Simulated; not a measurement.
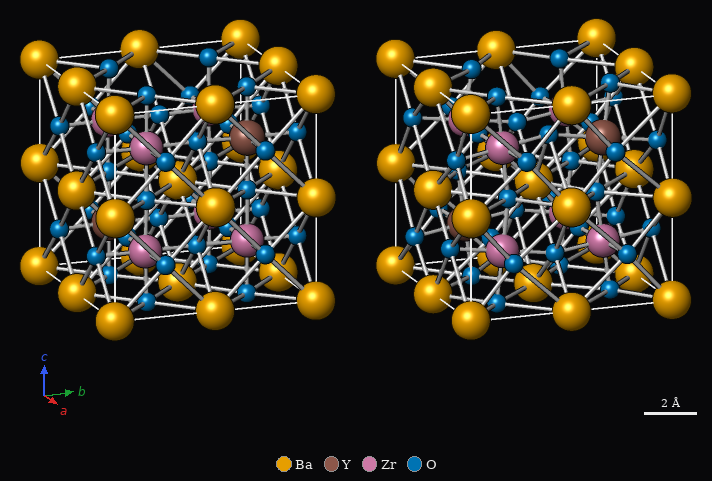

Two geometries of a defect cell of composition Ba$_{8}$Y$_{2}$Zr$_{6}$O$_{24}$, drawn at one scale. One is the start of a relaxation, the other its converged end. A ball-and-stick model of the cell of the calculation, seen slightly off an axis.

All numbers below come from DFT, PBEsol, PAW, plane waves. Set-up: plane-wave cutoff 420 eV; k-point mesh 1 × 1 × 1; mesh shifted by (0.25, 0.25, 0.25); no spin polarisation; atoms relaxed in a fixed cell; force threshold 0.03 eV/Å; at most 80 steps.

### Which geometry has the lower energy?

The right one is the relaxed one. After 8 accepted moves (11 points after the start) the energy has fallen by 2.174 eV per cell of the calculation. The largest force component goes from 3.6 to 0.0097 eV/Å. The line search rejected the trial steps at points 6, 8 of the run. 1 step only repeated the SCF at the same geometry. The forces were under the threshold at step 7, but the run went on from there. An O atom moves most: 0.38 Å along [−1 0 1]. By element the largest moves are O 0.38 Å, Zr 0.07 Å, Ba 0.05 Å, Y 0.04 Å. The cell stays as it was. Among the contacts that change: Ba–O 2.922 → 3.294 Å, Ba–O 2.898 → 3.259 Å, Ba–O 2.966 → 2.620 Å, Ba–O 2.999 → 2.661 Å. Bond angles that change, for instance: Y–O–Zr 179.4° → 160.6°, Y–O–Zr 178.9° → 160.5°, Zr–O–Zr 179.8° → 162.1°.

Limits of the set-up: the periodic images lie only 8.4 Å apart, so the values are limited by the cell's size.

A run of the PBEsol relaxation behind this (40 atoms in its input) took 52 s of wall time on 7 threads of Arm Neoverse V2. Command: `dft run in.yaml --threads 7 --pin off --max-ram 13300MiB --runs-dir r --events-out ev --progress --plain`. The host was shared with other jobs. The program was a development build.
